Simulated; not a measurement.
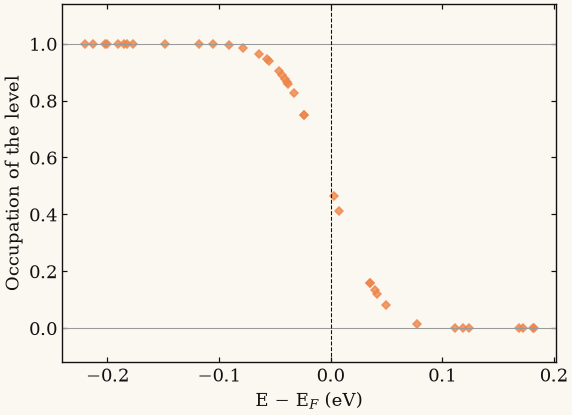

Occupations of the one-electron levels of the k mesh against their energy, from a run on PrTl₃, space group Pm-3m, 4 atoms in the cell, with the program.

Name the smearing function and its width.

Answer. Gaussian smearing with a width of 0.05 eV. The occupations stay between 0 and 1 and die off fast, as an error function; the slope at the Fermi level is 1/(√π × width).

Cost: the run behind this (4 atoms in its input) took 19 s (wall time) on 4 threads of Arm Neoverse V2, with a peak memory of 0.71 GiB. The host was shared with other jobs. The program was a development build.
